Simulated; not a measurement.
# What other settings do to the phonons of Y2CO2 monolayer

Which inputs matter for the phonons of Y2CO2 monolayer, and which break the run?

Calculated with an electronic-structure code; DFT PBEsol, scalar-relativistic, plane waves, PAW.

**1. The structure**

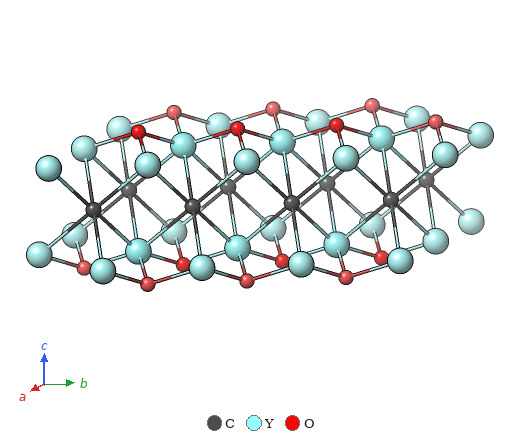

The starting structure, seen slightly off an axis (carbon dark grey, yttrium light teal, oxygen red). 1×3×1 cells are drawn. Some periodic images of atoms are drawn too.

The cell holds 5 atoms: 1 C, 2 Y and 2 O. Its edges and angles: a = 3.492 Å, b = 3.492 Å, c = 33.705 Å, α = 90.0°, β = 90.0°, γ = 120.0°. Vacuum lies along c.

**2. Zone-centre response**

The cell comes from relaxations at this level that are not shown. The zone centre comes first: it holds the modes that light can see, as far as symmetry allows. No field response is asked, since the mesh shows no gap.

File input.yaml:

```yaml
crystal:
  lattice:
    - [3.4918345012, 0.0, 0.0]
    - [-1.7459172506, 3.0240173839, 0.0]
    - [0.0, 0.0, 33.7051500373]
  atoms:
    - { symbol: C, position: [0.0, 0.0, 0.2966905648] }
    - { symbol: "Y", position: [0.3333333333, 0.6666666667, 0.348549838] }
    - { symbol: "Y", position: [0.6666666667, 0.3333333333, 0.2448312916] }
    - { symbol: O, position: [0.6666666667, 0.3333333333, 0.3706638186] }
    - { symbol: O, position: [0.3333333333, 0.6666666667, 0.222717311] }
  periodic: [true, true, false]
kpoints:
  mp_grid: { grid: [12, 12, 1] }
hamiltonian:
  xc: pbesol
scf:
  occupations: { method: methfessel_paxton, width: 0.15 }
output:
  eigenvalues: true
phonons:
  method: dfpt
```

Started as:

```
$ dft run input.yaml --threads 8 --pin off --max-ram 14336MiB --backend cpu --events-out ev --progress --plain --runs-dir out
```

Numbers of over 12 decimals in the logs are rounded to 6 here.

What it wrote:

```text
Warning: crystal.symmetry: narrowed to the stabiliser of the run's FFT grids — unitary ops 12 → 6. A phonons.method: dfpt run fills in the rows of the dynamical matrix that it does not solve by its symmetry operations, which is exact only for operations that map its FFT grids onto themselves: filled in by any other, the frequencies could depend on the order in which like atoms are typed, or, by more than the grids' own error, on where the crystal sits among the grids' points. Excluded: 6 operations. The run can therefore solve more perturbations, solve them on more k-points, or both, and cost more. [rest of the remark cut]
Engine: dft, aarch64-unknown-linux-gnu
Pseudopotentials: kind: paw
Pseudopotential: C, paw, valence charge 4, recommended cutoff 420 eV (normal), C.paw
Pseudopotential: Y, paw, valence charge 11, recommended cutoff 420 eV (normal), Y.paw
Pseudopotential: O, paw, valence charge 6, recommended cutoff 420 eV (normal), O.paw
Functional definition: PBEsol
  exchange = pbesol_x
  correlation = pbesol_c
Crystal: 5 atoms, lattice volume = 355.905 Å³
Basis set: ecut = 420 eV, 6923 PW (Γ), exchange–correlation on 48×48×480 points (8 copies of the dense FFT grid, shifted against one another)
Bands: 24, of which v1, the nominal top of the filled ones, is band 19 counted from 1 (18 counted from 0)
Symmetry: 12 space group operations
k-points: 43 of 144 (irreducible under 2 space group operations, time reversal used)
Non-local potential: C, projectors of the file, l = 0: 2, l = 1: 2, l = 2: 1
Non-local potential: Y, projectors of the file, l = 0: 3, l = 1: 2, l = 2: 2, l = 3: 1
Non-local potential: O, projectors of the file, l = 0: 2, l = 1: 2, l = 2: 1
PAW form: soft (Blöchl's): semilocal exchange-correlation on the pseudo side does not see the compensation charge
PAW frozen core: C, regenerated for the run's functional, and the local potential with it (the file was generated under x = pbe(κ = 0.804, μ = 0.219515), c = pbe(β = 0.066725))
PAW frozen core: Y, regenerated for the run's functional, and the local potential with it (the file was generated under x = pbe(κ = 0.804, μ = 0.219515), c = pbe(β = 0.066725))
PAW frozen core: O, regenerated for the run's functional, and the local potential with it (the file was generated under x = pbe(κ = 0.804, μ = 0.219515), c = pbe(β = 0.066725))
PAW one-centre angular grid: C, 110 points (default); XC on 64 Gauss nodes
PAW one-centre angular grid: Y, 590 points (default); XC on 64 Gauss nodes
PAW one-centre angular grid: O, 110 points (default); XC on 64 Gauss nodes
Initial density: superposition of atomic densities (neutral atoms: chi_scale 0, normalization atom), corrected by the library's trained network
Initial wavefunctions: pseudopotential atomic-orbital guess
Functional: x = pbesol(κ = 0.804, μ = 0.123457), c = pbesol(β = 0.046)
SCF iter   1: F=—  HF=-8962.074641 eV  |F-HF|=—  |Δ(HF+E_count)|=         —  Δρ=5.79e-3  dr2=1.93e-1  ethr=1.77e-3  ⟨swp⟩=10.1  Hψ=7080  notcnv=0
preconditioner: auto → LDOS  [metal: Δε(μ)=0.021 eV  Ē_g=14.740 eV  σ=0.150 eV  W_gap=0.12  n_scr=20 (ndim 8)  ℏωp=11.5 eV  f_vac=0.758  D(μ)=4.25/eV (n_scr^D=14)  β→1.0]
SCF iter   2: F=—  HF=-8962.035722 eV  |F-HF|=—  |Δ(HF+E_count)|=   3.89e-2  S|Δr|=    0.00e0  Δρ=4.82e-3  dr2=5.16e-2  ethr=5.09e-4  ⟨swp⟩=3.3  Hψ=2643  notcnv=0  defer=10
SCF iter   3: F=—  HF=-8962.033878 eV  |F-HF|=—  |Δ(HF+E_count)|=   1.84e-3  S|Δr|=    0.00e0  Δρ=1.85e-3  dr2=2.93e-2  ethr=1.36e-4  ⟨swp⟩=2.5  Hψ=1915  notcnv=0  defer=10
SCF iter   4: F=—  HF=-8962.031651 eV  |F-HF|=—  |Δ(HF+E_count)|=   2.23e-3  S|Δr|=    0.00e0  Δρ=1.21e-3  dr2=1.12e-2  ethr=7.72e-5  ⟨swp⟩=2.5  Hψ=1468  notcnv=0  defer=10
SCF iter   5: F=—  HF=-8962.029846 eV  |F-HF|=—  |Δ(HF+E_count)|=   1.81e-3  S|Δr|=    0.00e0  Δρ=3.81e-4  dr2=9.57e-4  ethr=2.95e-5  ⟨swp⟩=2.3  Hψ=1498  notcnv=0  defer=10
SCF iter   6: F=—  HF=-8962.029654 eV  |F-HF|=—  |Δ(HF+E_count)|=   1.91e-4  S|Δr|=    0.00e0  Δρ=1.20e-4  dr2=7.90e-5  ethr=2.52e-6  ⟨swp⟩=2.9  Hψ=1863  notcnv=0  defer=10
SCF iter   7: F=—  HF=-8962.029678 eV  |F-HF|=—  |Δ(HF+E_count)|=   2.38e-5  S|Δr|=    0.00e0  Δρ=3.32e-5  dr2=3.04e-6  ethr=2.08e-7  ⟨swp⟩=3.2  Hψ=1955  notcnv=0  defer=10
SCF iter   8: F=—  HF=-8962.029681 eV  |F-HF|=—  |Δ(HF+E_count)|=   2.87e-6  S|Δr|=    0.00e0  Δρ=9.19e-6  dr2=2.29e-7  ethr=8.01e-9  ⟨swp⟩=3.1  Hψ=2158  notcnv=0  defer=9
SCF iter   9: F=—  HF=-8962.029681 eV  |F-HF|=—  |Δ(HF+E_count)|=   1.89e-7  S|Δr|=    0.00e0  Δρ=1.42e-6  dr2=5.39e-9  ethr=6.03e-10  ⟨swp⟩=3.5  Hψ=2430  notcnv=0  defer=9
SCF iter  10: F=—  HF=-8962.029681 eV  |F-HF|=—  |Δ(HF+E_count)|=   4.09e-8  S|Δr|=    0.00e0  Δρ=2.52e-7  dr2=2.03e-10  ethr=1.42e-11  ⟨swp⟩=3.6  Hψ=2261  notcnv=0  defer=9
SCF iter  11: F=-8962.029681 eV  HF=-8962.029681 eV  |F-HF|=1.82e-10  |Δ(HF+E_count)|=   2.39e-9  S|Δr|=    0.00e0  Δρ=5.59e-8  dr2=8.77e-12  ethr=1.00e-12  ⟨swp⟩=13.2  Hψ=9280  notcnv=0
SCF 1 converged in 11 iterations: F = -8962.029681 eV  dr2 = 8.77e-12
  greatest PAW one-centre occupation: 0.993 electrons in one spin orbital (limit 2), on the Y atom at site 2 (counted from 0), in its partial waves of l = 0
DFPT response loops at Γ: preconditioner auto → none (partly filled bands, converged f_vac=0.757); β = 0.50; Broyden in place of MSR1
SCF converged after 11 iterations
Stability not checked: this state was not tested for a lower state beside it, because cold or Methfessel-Paxton smearing, or corrected tetrahedra, fill the levels in a way that the test cannot read (fill_not_monotonic; see scf.lower_state_search)
Free energy (F): -8962.029681 eV
Harris-Foulkes:  -8962.029681 eV  (|F-HF|=1.82e-10)
Internal energy: -8962.025158 eV  (E = F + TS)
E sigma→0 (E₀):  -8962.028551 eV
Entropy (-TS):   -0.004523 eV (-0.905 meV/atom)
Fermi energy:    -5.790384 eV
--- Per-component energies (eV) ---
  E_band       = -742.736670
  E_kinetic    = 1045.523606
  E_local      = -77955.991775  (includes V_loc(G=0)·N_el)
  E_nonlocal   = 226.769044
  E_hartree    = 38385.198736
  E_xc         = -537.657691
  E_vxc        = -643.639106  (∫ρ·V_xc dr)
  E_paw        = -5945.652471  (= ΣΔE_a)
  E_vpaw       = -185.800610  (= ΣTr[D̂ρ^β])
  E_aug_tail   = 0.004890  (compensation charges beyond the density's cutoff)
  E_ewald      = 35819.391282
  E_core_change = 0.389222  (= ΣΔE_core)
  E_smearing   = -0.004523  (= −TS)
  E_closure    = -0.000000  (closes the sum)
  Σ components = -8962.029681   (vs F -8962.029681, Δ=0.00e0)
--- Band table (eV; the first three rows and the last of 43) ---
  k-point 0: bands = [... 15 lower, -8.8272, -8.3282, -6.1056, -4.5995, -4.5995, -1.4248 (-1.4248°), -1.1058 (-1.1058°), -0.8102, ... 1 higher]
  k-point 1: bands = [... 15 lower, -8.6337, -8.2905, -5.9882, -4.9535, -4.7089, -1.4117 (-1.4117°), -1.0071 (-1.0072°), -0.7841, ... 1 higher]
  k-point 2: bands = [... 15 lower, -8.4477, -8.1798, -5.7891, -5.7123, -4.9598, -1.5383 (-1.5383°), -0.8280, -0.6554, ... 1 higher]
  k-point 42: bands = [... 15 lower, -7.9069, -7.8576, -6.7481, -6.3134, -6.0520, -1.5548, -0.8920, -0.1882, ... 1 higher]
  ° read free of the cell's end (the report's vacuum.weakly_bound_levels)
--- Phonons (Γ-DFPT): 10 representative perturbations + reference, on 43 of 144 k-points (Σ response iterations 60) ---
  ASR residual: 6.248e-5 → 0.000e0 eV/Å²; symmetrization residual: 7.185e-6 eV/Å²
  The last average, over the group as it would stand without the narrowing to the FFT grids, took up to 3.617e-6 eV/Å² of the zone centre's force constants
  ASR residual per site (eV/Å²): 6.25e-5 1.53e-5 2.20e-5 2.39e-5 2.39e-5
  Γ frequencies (cm⁻¹): 0.00 0.00 0.00 65.22 65.22 105.77 280.30 280.30 396.92 419.68 429.74 429.74 436.52 443.94 443.94
  non-analytic LO–TO correction: not included (Born effective charges unavailable; polar crystals: no LO–TO splitting at Γ)
```

Elapsed: 66 s, on 8 threads of Arm Neoverse V2, shared host; peak memory 1.8 GiB; 8 min of CPU time.

The column dr2 measures how far the density is from self-consistency, as an energy; F and HF (Harris–Foulkes) agree once it is small.

Numbers from this step:

```
gap on the k-mesh                                       : 0 eV
sum-rule residual before enforcement                    : 6.25e-5 eV/Å²
point group                                             : -3m
area per atom                                           : 2.112 Å²
highest optical mode at the zone centre (no LO-TO term) : 443.9 cm⁻¹
lowest optical zone-centre mode                         : 65.22 cm⁻¹
```

Patterns of degenerate modes are one choice out of their space. The modes at Γ (shares of kinetic energy by element, %):

```csv
mode,frequency (cm⁻¹),symmetry,C %,Y %,O %
1,0.0,acoustic,5,80,14
2,0.0,acoustic,5,80,14
3,0.0,acoustic,5,80,14
4,65.2,Eg,0,86,14
5,65.2,Eg,0,86,14
6,105.8,A1g,0,86,14
7,280.3,Eu,93,7,0
8,280.3,Eu,93,7,0
9,396.9,A2u,52,18,31
10,419.7,A1g,0,14,86
11,429.7,Eg,0,14,86
12,429.7,Eg,0,14,86
13,436.5,A2u,43,2,55
14,443.9,Eu,2,13,85
15,443.9,Eu,2,13,85
```

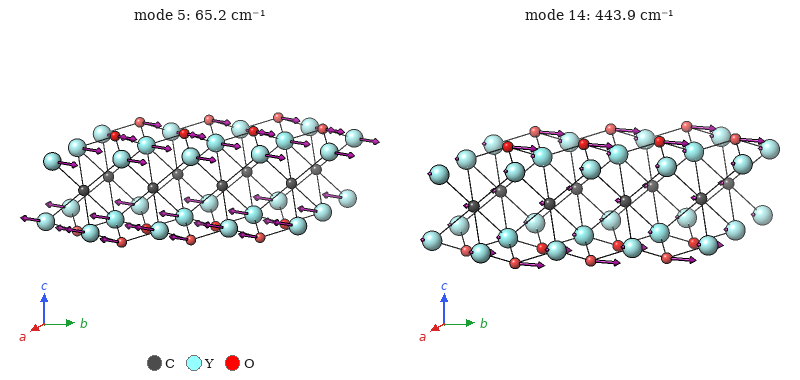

Displacement patterns of modes 5 and 14 at Γ; arrows are exaggerated. 1×3×1 cells are drawn. Some periodic images of atoms are drawn too.

Before it was imposed, the acoustic sum rule was missed by 6.2e-5 eV/Å². Small misses are needed for a sound result but don't prove that mesh and cutoff are converged. The lowest optical mode is real, 65.2 cm⁻¹.

**3. Phonons on a q mesh**

Stability and thermal properties need the whole zone. Linear response on a 6×6×1 q mesh gives force constants as far as a supercell of that size would.

Edit input.yaml of step 2 so:

```diff
@@ -22 +22,10 @@
   method: dfpt
+  qmesh: [6, 6, 1]
+  temperatures: { t_max: 1000, t_step: 50 }
+  qpath:
+    path:
+      - [0.0, 0.0, 0.0]
+      - [0.5, 0.0, 0.0]
+      - [0.33333333, 0.33333333, 0.0]
+      - [0.0, 0.0, 0.0]
+    npoints: 10
```

What it wrote:

```text
[...]
Crystal: 5 atoms, lattice volume = 355.905 Å³
Basis set: ecut = 420 eV, 6923 PW (Γ), exchange–correlation on 48×48×480 points (8 copies of the dense FFT grid, shifted against one another)
Bands: 24, of which v1, the nominal top of the filled ones, is band 19 counted from 1 (18 counted from 0)
Symmetry: 12 space group operations
k-points: 19 of 144 (irreducible under 6 space group operations, time reversal used)
[...]
SCF iter   1: F=—  HF=-8962.074661 eV  |F-HF|=—  |Δ(HF+E_count)|=         —  Δρ=5.78e-3  dr2=1.94e-1  ethr=1.77e-3  ⟨swp⟩=10.2  Hψ=3180  notcnv=0
[...]
SCF iter  12: F=-8962.029681 eV  HF=-8962.029681 eV  |F-HF|=5.46e-12  |Δ(HF+E_count)|=  2.42e-10  S|Δr|=    0.00e0  Δρ=1.97e-8  dr2=1.13e-12  ethr=1.00e-12  ⟨swp⟩=14.3  Hψ=3475  notcnv=0
SCF 1 converged in 12 iterations: F = -8962.029681 eV  dr2 = 1.13e-12
[...]
phonons: the bands overlap, so this run is a metal and interpolates without the dipole-dipole term. If the crystal is really an insulator or semiconductor, its LO-TO splitting is missing
NSCF: frozen V_eff on 19 k-points
[...]
DFPT response loops at q = (0, 0, 0) (fractional): preconditioner auto → none (partly filled bands, converged f_vac=0.757); β = 0.50; Broyden in place of MSR1
[...]
SCF converged after 12 iterations
[...]
Free energy (F): -8962.029681 eV
[...]
Internal energy: -8962.025158 eV  (E = F + TS)
E sigma→0 (E₀):  -8962.028551 eV
Entropy (-TS):   -0.004523 eV (-0.905 meV/atom)
Fermi energy:    -5.790381 eV
[...]
--- Band table (eV; the first three rows and the last of 19) ---
  k-point 0: bands = [... 15 lower, -8.8272, -8.3282, -6.1056, -4.5995, -4.5995, -1.4248 (-1.4248°), -1.1058 (-1.1058°), -0.8102, ... 1 higher]
  k-point 1: bands = [... 15 lower, -8.6337, -8.2905, -5.9882, -4.9535, -4.7089, -1.4117 (-1.4116°), -1.0071 (-1.0072°), -0.7841, ... 1 higher]
  k-point 2: bands = [... 15 lower, -8.4477, -8.1798, -5.7891, -5.7123, -4.9598, -1.5383 (-1.5383°), -0.8280, -0.6554, ... 1 higher]
  k-point 18: bands = [... 15 lower, -7.9810, -7.9810, -6.5649, -6.5649, -6.5595, -1.7581, -0.8426, -0.2611, ... 1 higher]
  ° read free of the cell's end (the report's vacuum.weakly_bound_levels)
--- Phonons (Γ-DFPT): 10 representative perturbations + reference (Σ response iterations 50) ---
  ASR residual: 3.242e-5 → 0.000e0 eV/Å²; symmetrization residual: 4.619e-6 eV/Å²
[...]
ASR residual per site (eV/Å²): 1.03e-5 8.78e-6 1.02e-5 3.24e-5 3.24e-5
[...]
--- Phonons (arbitrary-q DFPT): 7 irreducible q on the 6×6×1 mesh ---
  q = [0.0000, 0.0000, 0.0000] (star 1, of the zone-centre solve; hermiticity 8.62e-7, symmetrization 3.48e-14, taken by the last average 8.68e-8): -0.00 -0.00 -0.00 65.22 65.22 105.77 280.30 280.30 396.92 419.68 429.74 429.74 436.52 443.94 443.94
  q = [0.0000, 0.1667, 0.0000] (star 6, 15 solved perturbations on 78 of 144 k-point pairs; hermiticity 5.70e-7, symmetrization 1.20e-10, taken by the last average 5.78e-8): 39.97 56.28 74.46 86.01 119.78 128.78 266.26 273.83 350.56 385.53 412.94 427.11 439.16 463.93 508.83
[...]
q = [0.1667, 0.1667, 0.0000] (star 6, 10 solved perturbations in 1110 linear systems a pass and spin channel, the states on 144 of 144 k-point pairs; hermiticity 2.63e-7, symmetrization 8.09e-11, taken by the last average 5.82e-8): 49.55 66.03 113.70 125.06 156.31 175.54 244.39 248.12 347.07 374.64 391.62 429.69 435.32 494.56 526.49
[...]
sum rule: each row above includes the acoustic sum rule's correction from the zone centre's row sums; it moved no ω² by more than (0.74 cm⁻¹)²
  mesh force constants: q→R imaginary residual 1.09e-18; ASR residual 3.242e-5 → 0.000e0 eV/Å²; symmetrization residual 1.421e-14 eV/Å²
  interpolated dispersion: 31 rows × 15 modes
  density of states and harmonic sums: on the 24×24×1 q-mesh, interpolated from the force constants of a 6×6×1 supercell (no non-analytic term)
  largest difference from the sums on the solved wave vectors: F 2.19e-2 eV, S 2.86e-5 and C_V 6.73e-6 eV/K
  zero-point energy: 0.259373 eV/cell   skipped modes (ω ≤ 0): 3   left out of the sums: 3.47e-4 of the cell's modes: C_V's classical limit lies that fraction below 3 k_B per atom; for a crystal, a wire or a layer, F and S can be off by more, and a phonons.interpolated_qmesh denser along its periods is the remedy for the sampling
```

Elapsed: 13 min, on 8 threads; peak memory 3.2 GiB; 1.7 h of CPU time.

This step gave:

```yaml
sum_rule_residual_before_enforcement: 3.24e-5 eV/Å²
lowest_frequency_on_the_path: 0 cm⁻¹
highest_frequency_on_the_path_or_at_a_solved_wavevector: 536.9 cm⁻¹
mean_frequency: 279 cm⁻¹
lowest_mode_on_the_q_mesh_acoustic_modes_at_gamma_apart: 36.96 cm⁻¹
zero_point_energy_per_atom: 51.87 meV
heat_capacity_at_300_k: 20.91 J/(mol atoms K)
vibrational_entropy_at_300_k: 25.34 J/(mol atoms K)
edges_of_the_widest_gap_between_branches_on_path_and_mesh: 280.3, 344.3 cm⁻¹
```

Frequencies (cm⁻¹) solved at each irreducible wavevector; negative means imaginary. Frequencies by wavevector, by row:

```csv
q in reciprocal lattice units,star,mode 1,mode 2,mode 3,mode 4,mode 13,mode 14,mode 15
0 0 0,1,0,0,0,65.2,436.5,443.9,443.9
0 0.1667 0,6,40,56.3,74.5,86,439.2,463.9,508.8
0 0.3333 0,6,37,77.9,101.7,119.8,429.4,505.8,529.4
0 -0.5 0,3,70.5,101,125.9,134.9,425.1,506.2,536.9
0.1667 0.1667 0,6,49.5,66,113.7,125.1,435.3,494.6,526.5
0.1667 0.3333 0,12,54.7,90.3,147.7,155.6,433.1,509.3,525.3
0.3333 0.3333 0,2,40.1,40.1,133.9,133.9,440.3,511.2,511.2
```

Symmetry leaves 7 wavevectors to solve. The lowest mode among them, the acoustic zeros apart, lies at q = (0, 0.333, 0) and is real, 37.0 cm⁻¹.

(Part 1 of 2 ends here.)

[Logs are printed without paths, hosts, clocks, repeated set-up lines and the standing remarks that a program may print on its own settings, such as how far it seeks lower states.]

[Hosts, paths, dates, database ids (printed as entryN), source tags and the programs' standing remarks are cut or masked in the printed files.]
